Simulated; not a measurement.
**Run report: C$_{2}$H$_{7}$ClGe, nudged elastic band**

C$_{2}$H$_{7}$ClGe, computed with RKS B3LYP-D4/def2-SVP.

It belongs to a series of runs on one base structure; here: band between the two ends. Figures and captions count atoms from 1; the log counts them from 0 in places.

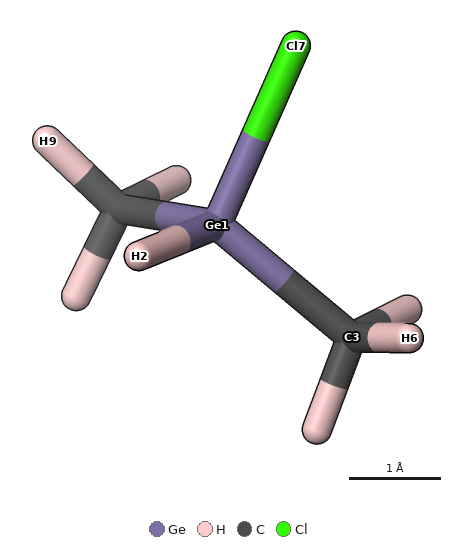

Fig. 1: The input geometry (stick view, seen at a tilt; atoms are numbered from 1 in the order of the input). Sticks mark near contacts. Bond lengths as drawn: Cl–Ge 2.20 Å, C–Ge 1.96 Å, C–H 1.10 Å and Ge–H 1.54 Å.

Input file
```yaml
crystal:
  periodic: [false, false, false]
  atoms:
    - { symbol: Ge, position_ang: [0.13426, -0.171654, 0.517364] }
    - { symbol: H, position_ang: [-0.086176, -0.411166, 2.026966] }
    - { symbol: C, position_ang: [2.027748, 0.052333, 0.083034] }
    - { symbol: H, position_ang: [2.582275, -0.868205, 0.325106] }
    - { symbol: H, position_ang: [2.141044, 0.265146, -0.990312] }
    - { symbol: H, position_ang: [2.455992, 0.886982, 0.656604] }
    - { symbol: Cl, position_ang: [-0.859276, 1.731736, 0.051413] }
    - { symbol: C, position_ang: [-0.728364, -1.545808, -0.574126] }
    - { symbol: H, position_ang: [-1.802233, -1.600336, -0.344279] }
    - { symbol: H, position_ang: [-0.606328, -1.304559, -1.640484] }
    - { symbol: H, position_ang: [-0.270944, -2.528069, -0.375487] }
basis:
  gaussian: { orbitals: def2-SVP }
hamiltonian:
  xc: b3lyp
  dispersion: d4
neb:
  order_check: false
  images: 7
  f_tol: 0.05
  max_iterations: 60
  final_atoms:
    - { symbol: Ge, position_ang: [-1.22357401, 0.12521978, 0.51225932] }
    - { symbol: H, position_ang: [1.40922492, -0.12549204, 1.5107845] }
    - { symbol: C, position_ang: [2.15290357, -0.06214072, 0.69801059] }
    - { symbol: H, position_ang: [2.30041216, -1.06031735, 0.2609698] }
    - { symbol: H, position_ang: [1.80450185, 0.63586654, -0.0755836] }
    - { symbol: H, position_ang: [3.09852173, 0.3023775, 1.12348022] }
    - { symbol: Cl, position_ang: [-0.91136687, 1.6168368, -1.11953113] }
    - { symbol: C, position_ang: [-0.93547197, -1.50400516, -0.62082551] }
    - { symbol: H, position_ang: [-0.84919229, -2.41392969, -0.00437697] }
    - { symbol: H, position_ang: [-1.81191952, -1.61166312, -1.28728575] }
    - { symbol: H, position_ang: [-0.04604157, -1.39635256, -1.26210246] }
  initial_path:
    images:
      - { positions_ang: [[0.13426, -0.171654, 0.517364], [-0.086176, -0.411166, 2.026966], [2.027748, 0.052333, 0.083034], [2.582275, -0.868205, 0.325106], [2.141044, 0.265146, -0.990312], [2.455992, 0.886982, 0.656604], [-0.859276, 1.731736, 0.051413], [-0.728364, -1.545808, -0.574126], [-1.802233, -1.600336, -0.344279], [-0.606328, -1.304559, -1.640484], [-0.270944, -2.528069, -0.375487]] }
      - { positions_ang: [[0.09830257, -0.13115388, 0.3912234], [0.15738078, -0.31127396, 1.89897732], [2.04059058, 0.04550573, 0.20287893], [2.54819807, -0.90421654, 0.34772766], [2.13165443, 0.34039949, -0.84434654], [2.5246341, 0.80204642, 0.81588366], [-0.91983432, 1.7462387, -0.13345445], [-0.77362116, -1.56405806, -0.59272251], [-1.69837422, -1.73813923, -0.20815517], [-0.87614577, -1.31134032, -1.57742582], [-0.24478707, -2.46760835, -0.56478749]] }
      - { positions_ang: [[0.06234514, -0.09065377, 0.2650828], [0.40093757, -0.21138191, 1.77098865], [2.05343315, 0.03867846, 0.32272385], [2.51412115, -0.94022809, 0.37034932], [2.12226486, 0.41565298, -0.69838108], [2.5932762, 0.71711083, 0.97516333], [-0.98039263, 1.76074141, -0.31832191], [-0.81887833, -1.58230812, -0.61131903], [-1.59451544, -1.87594246, -0.07203133], [-1.14596353, -1.31812163, -1.51436763], [-0.21863014, -2.4071477, -0.75408798]] }
      - { positions_ang: [[0.0263877, -0.05015365, 0.1389422], [0.64449435, -0.11148987, 1.64299997], [2.06627573, 0.03185119, 0.44256878], [2.48004422, -0.97623963, 0.39297098], [2.11287529, 0.49090647, -0.55241562], [2.6619183, 0.63217525, 1.13444299], [-1.04095095, 1.77524411, -0.50318936], [-0.86413549, -1.60055818, -0.62991554], [-1.49065666, -2.01374569, 0.0640925], [-1.4157813, -1.32490295, -1.45130945], [-0.19247321, -2.34668706, -0.94338847]] }
      - { positions_ang: [[-0.00956973, -0.00965354, 0.0128016], [0.88805114, -0.01159782, 1.5150113], [2.07911831, 0.02502392, 0.56241371], [2.4459673, -1.01225117, 0.41559265], [2.10348573, 0.56615996, -0.40645016], [2.7305604, 0.54723966, 1.29372265], [-1.10150926, 1.78974682, -0.68805681], [-0.90939265, -1.61880824, -0.64851205], [-1.38679788, -2.15154892, 0.20021633], [-1.68559906, -1.33168426, -1.38825126], [-0.16631628, -2.28622641, -1.13268895]] }
      - { positions_ang: [[-0.3130708, 0.02406479, 0.13766603], [1.01834458, -0.04007138, 1.5139546], [2.09756462, 0.00323276, 0.59631293], [2.40957851, -1.02426771, 0.37693693], [2.02873976, 0.5835866, -0.32373352], [2.82255073, 0.48602412, 1.25116205], [-1.05397366, 1.74651931, -0.79592539], [-0.91591248, -1.59010747, -0.64159042], [-1.25239648, -2.21714411, 0.14906801], [-1.71717918, -1.40167898, -1.36300988], [-0.1362476, -2.06375795, -1.16504233]] }
      - { positions_ang: [[-0.61657187, 0.05778312, 0.26253046], [1.14863803, -0.06854493, 1.5128979], [2.11601094, -0.0185584, 0.63021215], [2.37318973, -1.03628426, 0.33828122], [1.95399379, 0.60101325, -0.24101688], [2.91454107, 0.42480858, 1.20860144], [-1.00643807, 1.70329181, -0.90379397], [-0.92243231, -1.5614067, -0.63466878], [-1.11799508, -2.2827393, 0.09791968], [-1.74875929, -1.47167369, -1.3377685], [-0.10617892, -1.84128948, -1.19739571]] }
      - { positions_ang: [[-0.92007294, 0.09150145, 0.38739489], [1.27893148, -0.09701848, 1.5118412], [2.13445725, -0.04034956, 0.66411137], [2.33680094, -1.0483008, 0.29962551], [1.87924782, 0.61843989, -0.15830024], [3.0065314, 0.36359304, 1.16604083], [-0.95890247, 1.66006431, -1.01166255], [-0.92895214, -1.53270593, -0.62774715], [-0.98359369, -2.3483345, 0.04677136], [-1.7803394, -1.5416684, -1.31252713], [-0.07611025, -1.61882102, -1.22974909]] }
      - { positions_ang: [[-1.22357401, 0.12521978, 0.51225932], [1.40922492, -0.12549204, 1.5107845], [2.15290357, -0.06214072, 0.69801059], [2.30041216, -1.06031735, 0.2609698], [1.80450185, 0.63586654, -0.0755836], [3.09852173, 0.3023775, 1.12348022], [-0.91136687, 1.6168368, -1.11953113], [-0.93547197, -1.50400516, -0.62082551], [-0.84919229, -2.41392969, -0.00437697], [-1.81191952, -1.61166312, -1.28728575], [-0.04604157, -1.39635256, -1.26210246]] }
```

Hardware: 4 threads of Arm Neoverse V2, 24 GiB of memory available, shared host.

Launched with:
```bash
dft run input.yaml --threads 4 --pin off --max-ram 5120MiB --backend cpu --events-out ev --progress --plain --runs-dir out
```

Log
```
Engine: dft, aarch64-unknown-linux-gnu
Functional definition: B3LYP
  parameter a0 = 0.2
  parameter ax = 0.72
  parameter ac = 0.81
  exchange = (1 - a0 - ax)*slater_x + ax*b88_x + a0*exact_x
  correlation = (1 - ac)*vwn_rpa_c + ac*lyp_c
1211 factors; integrals over basis functions are off by at most 3.8e-4 eV
mean field evaluation 1: about -71210.7222 eV, gradient 6.3e1 eV
mean field evaluation 2: about -71205.3399 eV, gradient 7.5e1 eV
mean field evaluation 4: about -71219.8835 eV, gradient 1.8e0 eV
mean field evaluation 8: about -71219.8941 eV, gradient 1.3e-1 eV
mean field -71219.89416844 eV, -2617.2828361120 hartree, gradient 5.1e-5 eV, S^2 0.000000; 0 other end points of the search recorded, 0 dependent functions left out
the calculation of the forces begins
reference -71219.89442367 eV, -2617.2828454916 hartree; 34, 34 occupied and 79, 79 virtual orbitals, 1211 factors
1212 factors; integrals over basis functions are off by at most 1.1e-3 eV
mean field evaluation 16: about -71208.9880 eV, gradient 6.5e1 eV
mean field evaluation 32: about -71219.2035 eV, gradient 3.8e-5 eV
mean field -71219.20350121 eV, -2617.2574545595 hartree, gradient 3.8e-5 eV, S^2 0.000000; 0 other end points of the search recorded, 0 dependent functions left out
[... from here on the field's lines of each further geometry are left out, up to the last ...]
NEB iter   1: max|band force component| = 4.427e0 eV/Å  barrier→ = 5.0362 eV  barrier← = 4.3396 eV  Δτ_max = 0.2000 Å  (242 SCF iters)
NEB iter   2: max|band force component| = 2.276e0 eV/Å  barrier→ = 3.2776 eV  barrier← = 2.5811 eV  Δτ_max = 0.1976 Å  (202 SCF iters)
NEB iter   3: max|band force component| = 1.405e0 eV/Å  barrier→ = 2.5280 eV  barrier← = 1.8315 eV  Δτ_max = 0.1965 Å  (194 SCF iters)
NEB iter   4: max|band force component| = 1.809e0 eV/Å  barrier→ = 2.3060 eV  barrier← = 1.6095 eV  CI = image 5  Δτ_max = 0.2000 Å  (189 SCF iters)
NEB iter   5: max|band force component| = 1.493e0 eV/Å  barrier→ = 2.5256 eV  barrier← = 1.8291 eV  CI = image 5  Δτ_max = 0.1991 Å  (188 SCF iters)
NEB iter   6: max|band force component| = 9.358e-1 eV/Å  barrier→ = 2.7933 eV  barrier← = 2.0968 eV  CI = image 5  Δτ_max = 0.1994 Å  (188 SCF iters)
NEB iter   7: max|band force component| = 3.925e-1 eV/Å  barrier→ = 2.7889 eV  barrier← = 2.0924 eV  CI = image 5  Δτ_max = 0.1430 Å  (180 SCF iters)
NEB iter   8: max|band force component| = 1.565e-1 eV/Å  barrier→ = 2.7765 eV  barrier← = 2.0800 eV  CI = image 5  Δτ_max = 0.1990 Å  (168 SCF iters)
NEB iter   9: max|band force component| = 1.693e-1 eV/Å  barrier→ = 2.7626 eV  barrier← = 2.0660 eV  CI = image 5  Δτ_max = 0.1002 Å  (179 SCF iters)
NEB iter  10: max|band force component| = 1.747e-1 eV/Å  barrier→ = 2.7582 eV  barrier← = 2.0617 eV  CI = image 5  Δτ_max = 0.0999 Å  (172 SCF iters)
NEB iter  11: max|band force component| = 1.085e-1 eV/Å  barrier→ = 2.7556 eV  barrier← = 2.0591 eV  CI = image 5  Δτ_max = 0.0665 Å  (170 SCF iters)
NEB iter  12: max|band force component| = 5.101e-2 eV/Å  barrier→ = 2.7548 eV  barrier← = 2.0583 eV  CI = image 5  Δτ_max = 0.0648 Å  (170 SCF iters)
NEB iter  13: max|band force component| = 5.090e-2 eV/Å  barrier→ = 2.7543 eV  barrier← = 2.0578 eV  CI = image 5  Δτ_max = 0.0324 Å  (171 SCF iters)
the calculation of the forces begins
reference -71219.17752847 eV, -2617.2565000791 hartree; 34, 34 occupied and 79, 79 virtual orbitals, 1212 factors
1211 factors; integrals over basis functions are off by at most 7.7e-4 eV
mean field evaluation 800: about -71217.1153 eV, gradient 1.4e-4 eV
mean field -71217.11529623 eV, -2617.1807144419 hartree, gradient 1.8e-5 eV, S^2 0.000000; 1 other end points of the search recorded, 0 dependent functions left out
the calculation of the forces begins
reference -71217.11554093 eV, -2617.1807234344 hartree; 34, 34 occupied and 79, 79 virtual orbitals, 1211 factors
NEB iter  14: max|band force component| = 2.994e-2 eV/Å  barrier→ = 2.7543 eV  barrier← = 2.0578 eV  CI = image 5  Δτ_max = 0.0000 Å  (352 SCF iters)
```

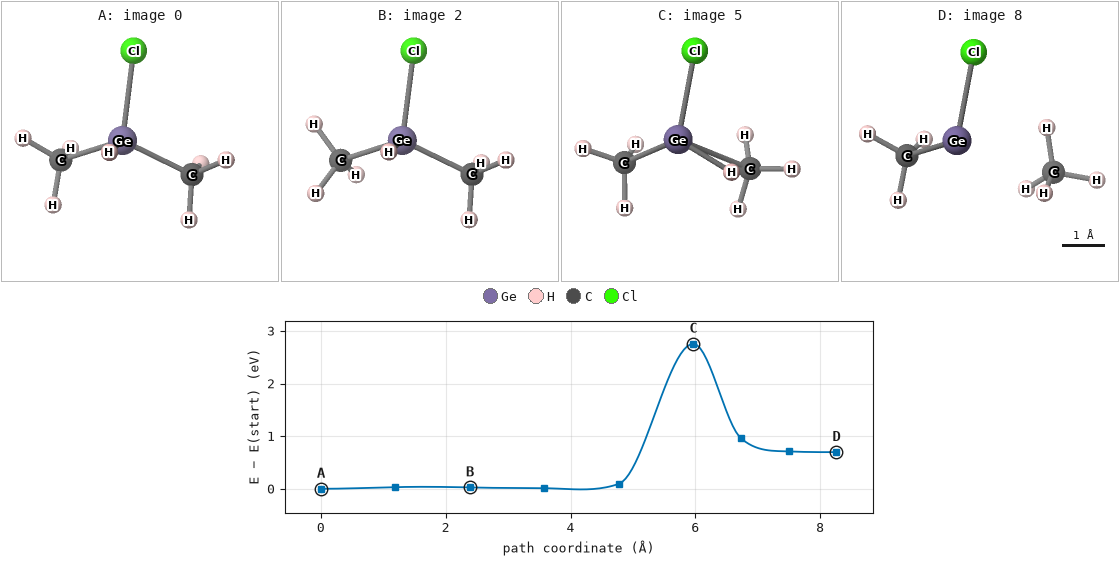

Fig. 2: Images of the last band (counted from 0; ball-and-stick, seen at a tilt) above the energy along the path; the line is a cubic interpolation that uses the forces. The highest image is number 5, 2.754 eV above the start and 2.058 eV above the end (the climbing image); the end lies 0.697 eV above the start. The path is 8.26 Å long. The band converged in 14 iterations.

```
Total energy: -71217.50307414 eV, -2617.1949650174 hartree
Atom 0 at    -0.472603     0.121889     0.517858 Å, force     0.000691    -0.007495    -0.011632 eV/Å
Atom 1 at     0.611043     0.234348     1.613362 Å, force     0.004117     0.000414     0.005842 eV/Å
Atom 2 at     1.840462    -0.184234     0.424723 Å, force    -0.006230     0.000711     0.006291 eV/Å
Atom 3 at     2.036256    -1.251283     0.594187 Å, force     0.000910    -0.000523    -0.000887 eV/Å
Atom 4 at     1.939560     0.106860    -0.629905 Å, force     0.000264     0.000028    -0.001448 eV/Å
Atom 5 at     2.478050     0.449745     1.055153 Å, force     0.002720     0.000429    -0.001972 eV/Å
Atom 6 at    -0.461982     1.866706    -0.832986 Å, force    -0.000663     0.001525    -0.000298 eV/Å
Atom 7 at    -0.709430    -1.485937    -0.600651 Å, force    -0.002388     0.005916     0.002417 eV/Å
Atom 8 at    -0.424438    -2.371672    -0.014056 Å, force     0.000408    -0.000966     0.000917 eV/Å
Atom 9 at    -1.765860    -1.568396    -0.891169 Å, force    -0.001125    -0.001734     0.000283 eV/Å
Atom 10 at    -0.083060    -1.411627    -1.500718 Å, force     0.001297     0.001694     0.000487 eV/Å
Dipole moment:     0.112931    -0.493086     0.147510 e Å
this run last wrote the band of iteration 14 to [file]
```

The last band as extended XYZ (Å, eV, eV/Å)
```
11
Properties=species:S:1:pos:R:3:forces:R:3 image=0 energy=-71220.25712
Ge    0.1343   -0.1717    0.5174   -0.0013   0.0009   0.0037
H    -0.0862   -0.4112    2.0270    0.0001  -0.0002  -0.0003
C     2.0277    0.0523    0.0830    0.0006   0.0012  -0.0024
H     2.5823   -0.8682    0.3251   -0.0016  -0.0007  -0.0009
H     2.1410    0.2651   -0.9903    0.0022   0.0005   0.0015
H     2.4560    0.8870    0.6566    0.0001   0.0003  -0.0001
Cl   -0.8593    1.7317    0.0514    0.0001   0.0006   0.0005
C    -0.7284   -1.5458   -0.5741    0.0001  -0.0022  -0.0030
H    -1.8022   -1.6003   -0.3443   -0.0005   0.0015   0.0001
H    -0.6063   -1.3046   -1.6405   -0.0003  -0.0028   0.0010
H    -0.2709   -2.5281   -0.3755    0.0004   0.0009  -0.0001
11
Properties=species:S:1:pos:R:3:forces:R:3 image=1 energy=-71220.22542
Ge    0.1159   -0.1244    0.4727   -0.0006  -0.0018   0.0026
H    -0.2006   -0.2485    1.9788    0.0030  -0.0030   0.0018
C     2.0413   -0.0031    0.1528    0.0041   0.0024  -0.0031
H     2.5370   -0.9174    0.5165    0.0003   0.0011  -0.0039
H     2.2392    0.1048   -0.9240   -0.0032   0.0028  -0.0019
H     2.4639    0.8645    0.6798   -0.0009   0.0004  -0.0006
Cl   -0.7611    1.7872   -0.1669   -0.0033  -0.0009   0.0053
C    -0.7387   -1.5376   -0.5867   -0.0010  -0.0026   0.0019
H    -1.5211   -2.0445   -0.0036   -0.0126   0.0092  -0.0029
H    -1.1975   -1.0940   -1.4819    0.0128   0.0013  -0.0109
H     0.0097   -2.2807   -0.9017    0.0014  -0.0089   0.0118
11
Properties=species:S:1:pos:R:3:forces:R:3 image=2 energy=-71220.23157
Ge    0.1021   -0.0775    0.4199   -0.0031   0.0001   0.0016
H    -0.3320   -0.0757    1.9019   -0.0038   0.0060  -0.0038
C     2.0478   -0.0524    0.2270    0.0106  -0.0009   0.0038
H     2.4836   -0.9752    0.6418   -0.0047  -0.0025   0.0012
H     2.3105    0.0176   -0.8392    0.0010  -0.0021   0.0022
H     2.4761    0.8123    0.7539   -0.0026  -0.0021   0.0026
Cl   -0.6349    1.8143   -0.4228    0.0038   0.0011  -0.0076
C    -0.7426   -1.5310   -0.5896   -0.0010   0.0020   0.0019
H    -0.9796   -2.3746    0.0764    0.0169  -0.0092   0.0010
H    -1.6736   -1.1688   -1.0482   -0.0136  -0.0041   0.0119
H    -0.0694   -1.8826   -1.3854   -0.0034   0.0115  -0.0148
11
Properties=species:S:1:pos:R:3:forces:R:3 image=3 energy=-71220.24564
Ge    0.1039   -0.0705    0.3965    0.0048   0.0044  -0.0049
H    -0.3943   -0.0408    1.8578    0.0030   0.0094   0.0043
C     2.0603   -0.1060    0.2953   -0.0276  -0.0051   0.0107
H     2.4700   -0.7983    1.0476   -0.0048  -0.0102  -0.0221
H     2.3833   -0.4303   -0.7051    0.0019   0.0146  -0.0013
H     2.4562    0.9021    0.4866    0.0055  -0.0140   0.0108
Cl   -0.5443    1.8276   -0.5023    0.0000   0.0044  -0.0078
C    -0.7604   -1.4910   -0.6341    0.0038   0.0120  -0.0015
H    -0.5319   -2.4775   -0.2011    0.0099  -0.0001   0.0059
H    -1.8501   -1.3435   -0.6306    0.0004  -0.0130   0.0021
H    -0.4047   -1.4653   -1.6748    0.0033  -0.0024   0.0037
11
Properties=species:S:1:pos:R:3:forces:R:3 image=4 energy=-71220.16214
Ge    0.0387    0.0438    0.3875    0.2862  -0.0462  -0.0902
H    -0.2550    0.2516    1.8745   -0.4775   0.0044   0.1585
C     1.9709   -0.1580    0.2744    0.0668   0.0398  -0.0615
H     2.2143   -1.2011    0.5334    0.0941   0.0154  -0.0373
H     2.2853    0.0523   -0.7549    0.1930  -0.0427  -0.0703
H     2.4949    0.5149    0.9678    0.0060   0.0250  -0.0449
Cl   -0.5340    1.8551   -0.7110   -0.0360  -0.0007   0.0734
C    -0.7276   -1.4855   -0.5584   -0.0088  -0.0263   0.0060
H    -0.4853   -2.4083   -0.0080   -0.0329  -0.0095   0.0054
H    -1.8093   -1.4432   -0.7420   -0.0216   0.0913   0.0770
H    -0.2048   -1.5151   -1.5276   -0.0693  -0.0506  -0.0159
11
Properties=species:S:1:pos:R:3:forces:R:3 image=5 energy=-71217.50283
Ge   -0.4726    0.1219    0.5179    0.0007  -0.0075  -0.0116
H     0.6110    0.2343    1.6134    0.0041   0.0004   0.0058
C     1.8405   -0.1842    0.4247   -0.0062   0.0007   0.0063
H     2.0363   -1.2513    0.5942    0.0009  -0.0005  -0.0009
H     1.9396    0.1069   -0.6299    0.0003   0.0000  -0.0014
H     2.4781    0.4497    1.0552    0.0027   0.0004  -0.0020
Cl   -0.4620    1.8667   -0.8330   -0.0007   0.0015  -0.0003
C    -0.7094   -1.4859   -0.6007   -0.0024   0.0059   0.0024
H    -0.4244   -2.3717   -0.0141    0.0004  -0.0010   0.0009
H    -1.7659   -1.5684   -0.8912   -0.0011  -0.0017   0.0003
H    -0.0831   -1.4116   -1.5007    0.0013   0.0017   0.0005
11
Properties=species:S:1:pos:R:3:forces:R:3 image=6 energy=-71219.29911
Ge   -0.8603    0.1561    0.5713   -0.6594   0.0728   0.0699
H     0.9943    0.0947    1.2845    0.6450  -0.2110  -0.5722
C     1.8760   -0.1523    0.6011    0.0609   0.0493   0.3070
H     2.0719   -1.2313    0.6507    0.0478   0.0305   0.1236
H     1.7761    0.1609   -0.4493   -0.2684   0.0685   0.3109
H     2.6717    0.4324    1.0720    0.3269  -0.0282   0.0319
Cl   -0.5117    1.8256   -0.8864   -0.0566  -0.0762  -0.1394
C    -0.7329   -1.4562   -0.6201   -0.0415   0.0555  -0.0258
H    -0.4282   -2.3392   -0.0307   -0.0236   0.0619  -0.0033
H    -1.7746   -1.6210   -0.9472   -0.0181  -0.0856  -0.0966
H    -0.0943   -1.3632   -1.5103   -0.0130   0.0625  -0.0060
11
Properties=species:S:1:pos:R:3:forces:R:3 image=7 energy=-71219.54740
Ge   -1.1578    0.1485    0.5356   -0.0237   0.0021  -0.0066
H     1.2411    0.0118    1.4053    0.0179  -0.0048   0.0100
C     2.0642   -0.1289    0.6814    0.0162   0.0016   0.0038
H     2.2355   -1.2040    0.5353    0.0101   0.0009  -0.0048
H     1.8105    0.3474   -0.2743    0.0039   0.0110   0.0139
H     2.9611    0.3451    1.1030    0.0213  -0.0068   0.0041
Cl   -0.8131    1.7130   -1.0207   -0.0181  -0.0090  -0.0164
C    -0.8538   -1.4494   -0.6397   -0.0085   0.0011  -0.0019
H    -0.5252   -2.3170   -0.0437   -0.0106   0.0024   0.0023
H    -1.8318   -1.7028   -1.0903   -0.0058  -0.0051  -0.0102
H    -0.1426   -1.2572   -1.4561   -0.0027   0.0065   0.0059
11
Properties=species:S:1:pos:R:3:forces:R:3 image=8 energy=-71219.56058
Ge   -1.2236    0.1252    0.5123   -0.0028  -0.0049   0.0089
H     1.4092   -0.1255    1.5108    0.0154  -0.0011  -0.0110
C     2.1529   -0.0621    0.6980   -0.0186  -0.0192   0.0020
H     2.3004   -1.0603    0.2610   -0.0022   0.0245   0.0088
H     1.8045    0.6359   -0.0756    0.0072  -0.0045   0.0027
H     3.0985    0.3024    1.1235   -0.0024  -0.0002  -0.0018
Cl   -0.9114    1.6168   -1.1195    0.0015   0.0039  -0.0062
C    -0.9355   -1.5040   -0.6208    0.0002  -0.0104  -0.0285
H    -0.8492   -2.4139   -0.0044   -0.0003   0.0154  -0.0076
H    -1.8119   -1.6117   -1.2873    0.0194   0.0017   0.0193
H    -0.0460   -1.3964   -1.2621   -0.0176  -0.0052   0.0135
```

Summary

| quantity | value |
| --- | --- |
| outcome | converged |
| highest image above the start | 2.754 eV |
| highest image above the end | 2.058 eV |
| wall time | 2.4 min (CPU time 8.9 min) |
| peak memory | 0.29 GiB |

Notes

Whether the highest image is a saddle point, and of what order, was not checked.
